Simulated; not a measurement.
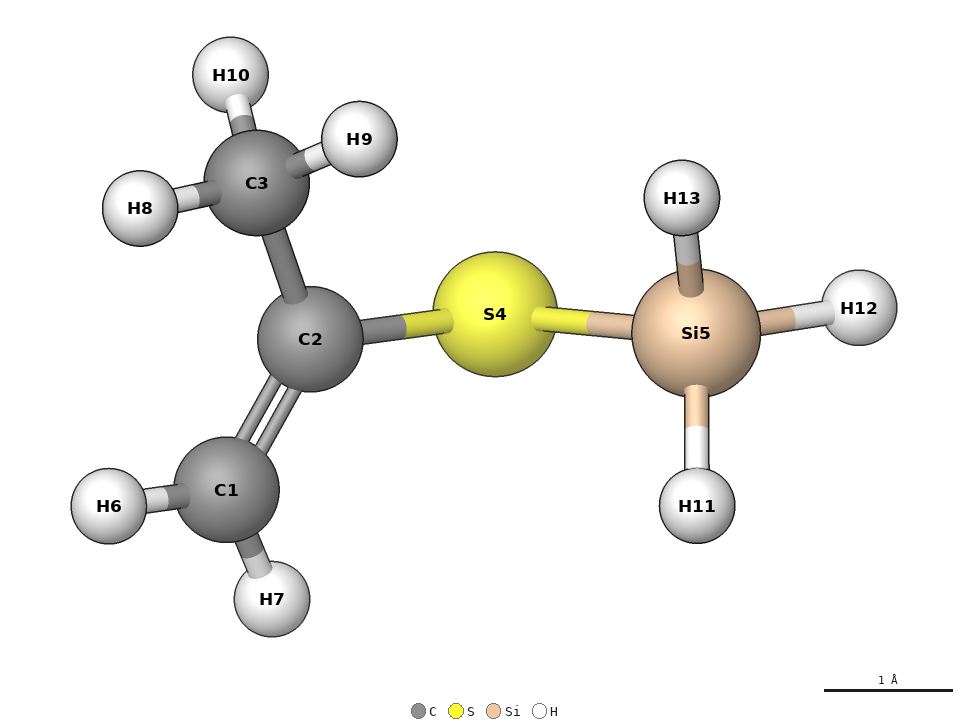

Orthographic view with a scale bar. The geometry was computed by an optimisation with PBE-D4/def2-SVP. No frequency run is at hand to confirm it as a minimum.

Write Cartesian coordinates in Å in the frame of the picture: x to the right, y up, z towards the viewer, origin at the mean of the atomic positions.

```xyz
13
C3H8SSi
C   -1.44  -1.30  -0.39
C   -0.78  -0.13  -0.39
C   -1.20   1.09   0.37
S    0.66   0.07  -1.48
Si   2.23  -0.08   0.00
H   -2.36  -1.43   0.20
H   -1.08  -2.16  -0.99
H   -2.11   0.90   0.97
H   -0.40   1.44   1.06
H   -1.41   1.94  -0.32
H    2.24  -1.43   0.67
H    3.51   0.12  -0.77
H    2.12   0.98   1.06
```

Cost: the calculation behind this (13 atoms in its input) needed 13 s on 4 threads of Arm Neoverse V1. The host was shared, so the time is rough. The program was a development build.
